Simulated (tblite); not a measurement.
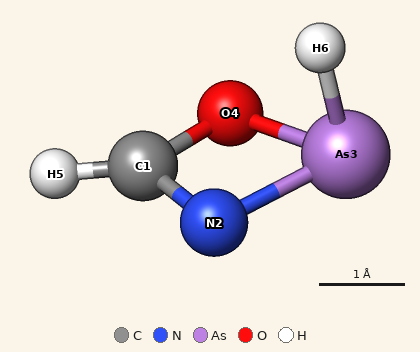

Fig. 1: The starting structure (ball-and-stick view, seen at a tilt; atoms are numbered from 1 in the order of the input).

**Geometry relaxation, with input and output: CH$_{2}$AsNO**

System: CH$_{2}$AsNO, SMILES C1=N[AsH]O1.
Method: GFN2-xTB, R-SCC (tblite 0.8.0).

The geometry: force field.

### Output
```
Step     Time          Energy          fmax
BFGS:    0 17:49:07     -338.683120        8.764746
BFGS:    1 17:49:07     -339.523348        3.044880
BFGS:    2 17:49:07     -339.731682        1.829766
BFGS:    3 17:49:07     -339.840756        0.633797
BFGS:    4 17:49:07     -339.858128        0.374193
BFGS:    5 17:49:07     -339.864557        0.252774
BFGS:    6 17:49:07     -339.868072        0.226091
BFGS:    7 17:49:07     -339.870973        0.186982
BFGS:    8 17:49:07     -339.874079        0.202523
BFGS:    9 17:49:07     -339.877330        0.196592
BFGS:   10 17:49:07     -339.880245        0.215136
BFGS:   11 17:49:07     -339.882315        0.149318
BFGS:   12 17:49:07     -339.883737        0.140840
BFGS:   13 17:49:07     -339.885108        0.119960
BFGS:   14 17:49:07     -339.886381        0.100699
BFGS:   15 17:49:07     -339.887031        0.069433
BFGS:   16 17:49:07     -339.887256        0.038228
BFGS:   17 17:49:07     -339.887353        0.031317
BFGS:   18 17:49:07     -339.887420        0.028947
BFGS:   19 17:49:07     -339.887462        0.017506
BFGS:   20 17:49:07     -339.887483        0.013465
BFGS:   21 17:49:08     -339.887495        0.011801
BFGS:   22 17:49:08     -339.887500        0.007446
BFGS:   23 17:49:08     -339.887502        0.003167
converged: True after 23 steps
Energy: -12.490635 Eh
Dipole: 1.2386 D
Charges: [ 0.2366 -0.3076  0.3173 -0.3212  0.0398  0.035 ]
Final positions (angstrom):
C      0.356566    -0.330585    -0.736900
N      0.192528     0.927056    -0.601724
As    -1.072749     0.558127     0.764099
O     -0.358904    -1.066106     0.107644
H      1.002115    -0.816057    -1.458851
H     -0.077556     0.663565     1.879633
largest displacement 0.1734 angstrom
```

### Trajectory as extended XYZ (Å, eV, eV/Å), 17 of the 24 frames kept, from step=0 to step=23
```
6
Properties=species:S:1:pos:R:3:forces:R:3 step=0 energy=-338.68312
C     0.4546   -0.4027   -0.7575   -5.7682   5.5352   3.5930
N     0.0442    0.9164   -0.5810    3.6390  -1.9589  -2.4113
As   -1.1443    0.5830    0.7762    0.9208  -0.0234   0.5634
O    -0.4934   -0.9570    0.1170    2.0029  -3.3059  -1.1233
H     1.1376   -0.8143   -1.4469    0.1294  -0.4283  -0.0894
H     0.0433    0.6106    1.8461   -0.9238   0.1813  -0.5324
6
Properties=species:S:1:pos:R:3:forces:R:3 step=1 energy=-339.52335
C     0.3722   -0.3236   -0.7062   -0.0345  -2.0774  -0.8094
N     0.0962    0.8884   -0.6155    0.8361   2.8788  -0.5336
As   -1.1312    0.5827    0.7843    0.7366  -0.0385   0.3559
O    -0.4648   -1.0042    0.1009    0.7661  -1.7220  -0.1796
H     1.1395   -0.8204   -1.4482   -1.5783   0.7996   1.5796
H     0.0301    0.6132    1.8385   -0.7260   0.1595  -0.4129
6
Properties=species:S:1:pos:R:3:forces:R:3 step=3 energy=-339.84076
C     0.3417   -0.3316   -0.7202   -0.0405   0.1494  -0.2369
N     0.1429    0.9310   -0.6381   -0.0177  -0.4781   0.4157
As   -1.0973    0.5798    0.7938    0.3317  -0.1749  -0.3684
O    -0.4265   -1.0672    0.0883    0.3824   0.3649  -0.1184
H     1.0814   -0.7956   -1.3918   -0.5073   0.0682   0.3142
H    -0.0001    0.6195    1.8219   -0.1486   0.0705  -0.0062
6
Properties=species:S:1:pos:R:3:forces:R:3 step=4 energy=-339.85813
C     0.3377   -0.3309   -0.7259   -0.0873   0.1990  -0.0155
N     0.1476    0.9286   -0.6334   -0.0357  -0.1880   0.3201
As   -1.0879    0.5765    0.7885    0.1156  -0.1516  -0.3220
O    -0.4156   -1.0680    0.0848    0.1646   0.2318   0.0480
H     1.0662   -0.7916   -1.3801   -0.1127  -0.1496  -0.0997
H    -0.0060    0.6215    1.8199   -0.0445   0.0584   0.0691
6
Properties=species:S:1:pos:R:3:forces:R:3 step=6 energy=-339.86807
C     0.3355   -0.3267   -0.7299    0.0560  -0.0043   0.0125
N     0.1487    0.9277   -0.6195    0.1049   0.1880   0.0192
As   -1.0814    0.5690    0.7748   -0.0748  -0.0527   0.0116
O    -0.4063   -1.0618    0.0878    0.0338  -0.0651   0.0978
H     1.0559   -0.7971   -1.3817   -0.0420  -0.1175  -0.1885
H    -0.0106    0.6250    1.8224   -0.0780   0.0515   0.0474
6
Properties=species:S:1:pos:R:3:forces:R:3 step=7 energy=-339.87097
C     0.3360   -0.3242   -0.7312    0.0989  -0.0434   0.0273
N     0.1520    0.9309   -0.6135    0.1311   0.1148  -0.0677
As   -1.0806    0.5647    0.7697   -0.1009  -0.0012   0.1265
O    -0.4016   -1.0608    0.0913    0.0449  -0.0687   0.0325
H     1.0507   -0.8022   -1.3869   -0.0715  -0.0501  -0.1550
H    -0.0144    0.6276    1.8245   -0.1026   0.0486   0.0365
6
Properties=species:S:1:pos:R:3:forces:R:3 step=9 energy=-339.87733
C     0.3424   -0.3194   -0.7321    0.1126  -0.0672   0.0341
N     0.1669    0.9388   -0.6033    0.0506  -0.1671  -0.0903
As   -1.0833    0.5555    0.7654   -0.0166   0.0856   0.1487
O    -0.3865   -1.0605    0.0992    0.0588   0.0172  -0.0846
H     1.0327   -0.8153   -1.4072   -0.0927   0.0923  -0.0604
H    -0.0303    0.6369    1.8319   -0.1127   0.0393   0.0525
6
Properties=species:S:1:pos:R:3:forces:R:3 step=10 energy=-339.88025
C     0.3486   -0.3189   -0.7314    0.0600  -0.0600   0.0182
N     0.1758    0.9398   -0.6005   -0.0134  -0.2101  -0.0444
As   -1.0855    0.5529    0.7669    0.0577   0.0913   0.0509
O    -0.3777   -1.0603    0.1016    0.0345   0.0257  -0.0721
H     1.0218   -0.8201   -1.4199   -0.0544   0.1193  -0.0326
H    -0.0411    0.6427    1.8372   -0.0845   0.0337   0.0800
6
Properties=species:S:1:pos:R:3:forces:R:3 step=12 energy=-339.88374
C     0.3576   -0.3226   -0.7298   -0.0582  -0.0385  -0.0186
N     0.1846    0.9342   -0.5997   -0.0374  -0.0382   0.0136
As   -1.0850    0.5545    0.7699    0.0928   0.0351  -0.1000
O    -0.3678   -1.0608    0.1025   -0.0262  -0.0432   0.0367
H     1.0092   -0.8200   -1.4369    0.0447   0.0601  -0.0435
H    -0.0566    0.6507    1.8480   -0.0156   0.0247   0.1118
6
Properties=species:S:1:pos:R:3:forces:R:3 step=13 energy=-339.88511
C     0.3598   -0.3257   -0.7297   -0.0847  -0.0301  -0.0377
N     0.1870    0.9303   -0.5996   -0.0119   0.0575   0.0100
As   -1.0821    0.5567    0.7689    0.0631   0.0008  -0.1020
O    -0.3648   -1.0623    0.1034   -0.0386  -0.0651   0.0715
H     1.0053   -0.8176   -1.4446    0.0678   0.0183  -0.0425
H    -0.0633    0.6546    1.8555    0.0043   0.0186   0.1007
6
Properties=species:S:1:pos:R:3:forces:R:3 step=14 energy=-339.88638
C     0.3605   -0.3291   -0.7305   -0.0799  -0.0165  -0.0511
N     0.1896    0.9268   -0.5992    0.0193   0.0984  -0.0088
As   -1.0778    0.5588    0.7660    0.0183  -0.0261  -0.0538
O    -0.3618   -1.0649    0.1056   -0.0313  -0.0505   0.0688
H     1.0020   -0.8147   -1.4532    0.0635  -0.0158  -0.0240
H    -0.0705    0.6591    1.8652    0.0101   0.0105   0.0689
6
Properties=species:S:1:pos:R:3:forces:R:3 step=16 energy=-339.88726
C     0.3578   -0.3312   -0.7333   -0.0179   0.0058  -0.0333
N     0.1925    0.9263   -0.5992    0.0153   0.0098  -0.0224
As   -1.0738    0.5590    0.7623   -0.0098  -0.0169   0.0264
O    -0.3599   -1.0675    0.1088    0.0031   0.0186  -0.0016
H     1.0010   -0.8132   -1.4591    0.0150  -0.0198   0.0099
H    -0.0757    0.6627    1.8743   -0.0057   0.0025   0.0209
6
Properties=species:S:1:pos:R:3:forces:R:3 step=17 energy=-339.88735
C     0.3568   -0.3311   -0.7344    0.0001   0.0078  -0.0197
N     0.1929    0.9268   -0.5997    0.0001  -0.0146  -0.0154
As   -1.0737    0.5584    0.7625   -0.0016  -0.0052   0.0260
O    -0.3599   -1.0673    0.1091    0.0084   0.0243  -0.0179
H     1.0017   -0.8137   -1.4589    0.0019  -0.0139   0.0125
H    -0.0758    0.6628    1.8753   -0.0089   0.0016   0.0144
6
Properties=species:S:1:pos:R:3:forces:R:3 step=19 energy=-339.88746
C     0.3560   -0.3309   -0.7364    0.0111   0.0056   0.0031
N     0.1933    0.9269   -0.6010   -0.0160  -0.0065  -0.0016
As   -1.0736    0.5578    0.7638    0.0098   0.0068   0.0018
O    -0.3595   -1.0662    0.1087    0.0045   0.0029  -0.0167
H     1.0024   -0.8149   -1.4587   -0.0053  -0.0086   0.0053
H    -0.0766    0.6633    1.8775   -0.0041  -0.0003   0.0081
6
Properties=species:S:1:pos:R:3:forces:R:3 step=20 energy=-339.88748
C     0.3562   -0.3309   -0.7369    0.0073   0.0033   0.0057
N     0.1932    0.9268   -0.6013   -0.0122   0.0058  -0.0004
As   -1.0733    0.5579    0.7642    0.0072   0.0053  -0.0055
O    -0.3592   -1.0660    0.1082    0.0009  -0.0060  -0.0075
H     1.0023   -0.8153   -1.4589   -0.0030  -0.0072   0.0014
H    -0.0772    0.6635    1.8786   -0.0002  -0.0012   0.0063
6
Properties=species:S:1:pos:R:3:forces:R:3 step=22 energy=-339.88750
C     0.3565   -0.3307   -0.7370    0.0001   0.0001   0.0019
N     0.1926    0.9269   -0.6017   -0.0004   0.0070  -0.0024
As   -1.0728    0.5581    0.7642   -0.0008   0.0002  -0.0041
O    -0.3589   -1.0660    0.1077   -0.0005  -0.0035   0.0027
H     1.0021   -0.8159   -1.4590   -0.0001  -0.0017  -0.0004
H    -0.0776    0.6636    1.8796    0.0018  -0.0022   0.0022
6
Properties=species:S:1:pos:R:3:forces:R:3 step=23 energy=-339.88750
C     0.3566   -0.3306   -0.7369   -0.0002  -0.0001   0.0005
N     0.1925    0.9271   -0.6017    0.0008   0.0020  -0.0023
As   -1.0728    0.5581    0.7641   -0.0012   0.0000  -0.0015
O    -0.3589   -1.0661    0.1076    0.0004   0.0001   0.0024
H     1.0021   -0.8161   -1.4588   -0.0004   0.0000   0.0001
H    -0.0776    0.6636    1.8796    0.0006  -0.0021   0.0008
```

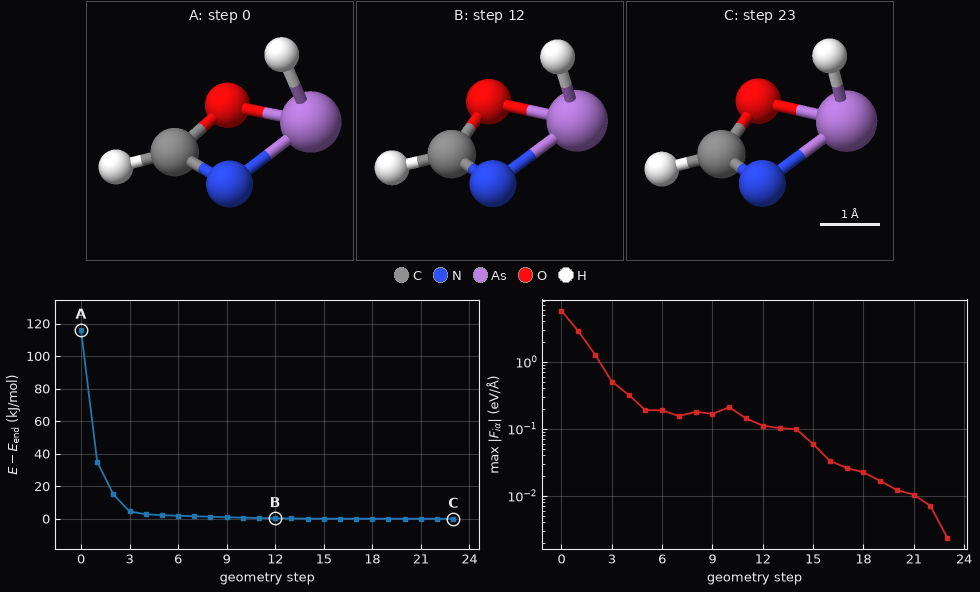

Fig. 2: Frames of the relaxation (ball-and-stick view, seen at a tilt) above the curves, on which the letters mark them (steps are counted from 0).

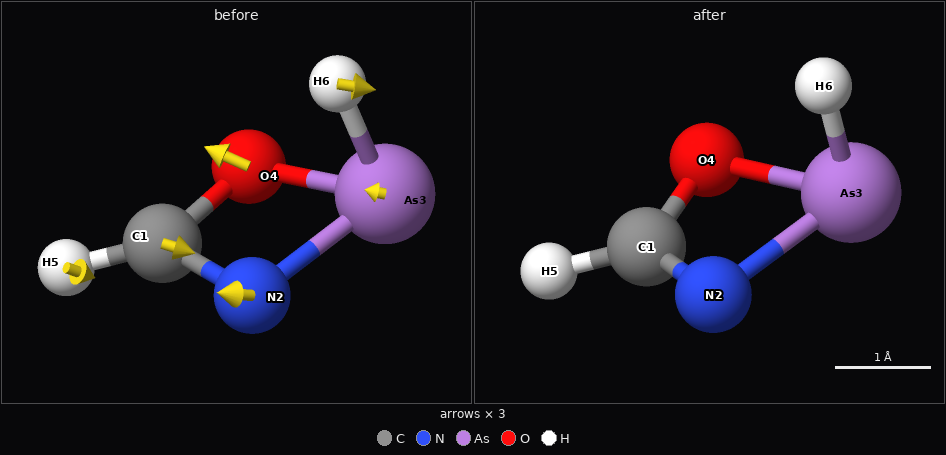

Fig. 3: Before (left) and after (right) the relaxation, at one scale (ball-and-stick view, seen at a tilt). The yellow arrows give the displacements, magnified 3 times. The energy falls by 116.2 kJ/mol in 23 geometry steps. The largest force component goes from 5.8 to 0.0024 eV/Å. O4 moves most after the best rigid fit: 0.17 Å. By element the largest moves are O 0.17 Å, N 0.15 Å, H 0.14 Å, C 0.12 Å, As 0.08 Å. Among the contacts that change: C1–N2 1.393 → 1.275 Å, As3–H6 1.599 → 1.499 Å, As3–O4 1.797 → 1.892 Å, C1–O4 1.404 → 1.329 Å. Among the angles that change: N2–C1–O4 95.5° → 114.1°, O4–C1–H5 133.7° → 119.8°, C1–O4–As3 97.7° → 87.0°. (Atoms are counted from 1 in the order of the input.)

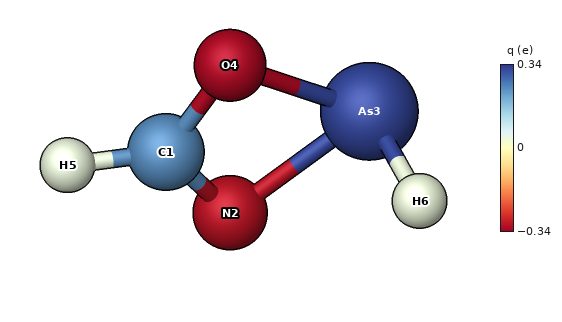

Fig. 4: Mulliken charges, as the colour of each atom (ball-and-stick view, seen at a tilt; atoms are numbered from 1 in the order of the input). By element: C +0.24, N −0.31, As +0.32, O −0.32 and H +0.04 e.

This output came from the following input.

### The input (xtb_job.py)
```python
"""GFN2-xTB geometry optimisation with ASE"""
import json
import numpy as np
from ase.io import read
from tblite.ase import TBLite
from ase.units import Hartree
from ase.units import Debye
from ase.optimize import BFGS

mol = read("molecule.xyz")
start = mol.get_positions()

mol.calc = TBLite(method="GFN2-xTB", charge=0, accuracy=0.1, verbosity=0)
opt = BFGS(mol, trajectory="opt.traj", logfile="-")
done = opt.run(fmax=0.005, steps=500)
print("converged:", done, "after", opt.nsteps, "steps")
print(f"Energy: {mol.get_potential_energy() / Hartree:.6f} Eh")
print(f"Dipole: {np.linalg.norm(mol.get_dipole_moment()) / Debye:.4f} D")
print("Charges:", np.round(mol.get_charges(), 4))
print("Final positions (angstrom):")
for a in mol:
    print(f"{a.symbol:<2} {a.x:12.6f} {a.y:12.6f} {a.z:12.6f}")
print(f"largest displacement {np.linalg.norm(mol.positions - start, axis=1).max():.4f} angstrom")
json.dump(dict(energy=mol.get_potential_energy(), forces=mol.get_forces().tolist(), dipole=mol.get_dipole_moment().tolist(), charges=mol.get_charges().tolist(),
               symbols=mol.get_chemical_symbols(), start=start.tolist(), final=mol.positions.tolist(), success=bool(done)), open("results.json", "w"))
```

### File molecule.xyz
```
6

C      0.454600    -0.402700    -0.757500
N      0.044200     0.916400    -0.581000
As    -1.144300     0.583000     0.776200
O     -0.493400    -0.957000     0.117000
H      1.137600    -0.814300    -1.446900
H      0.043300     0.610600     1.846100
```

Launch command:
```bash
python xtb_job.py
```

### Summary

| quantity | value |
| --- | --- |
| outcome | converged |
| total energy | −12.490635 hartree |
| largest force | 0.003 eV/Å |
| dipole moment | 1.24 D |
| hardware | 1 thread of Arm Neoverse V2, 24 GiB of memory available, shared host |
| wall time | 0.54 s |
| peak memory | 0.089 GiB |
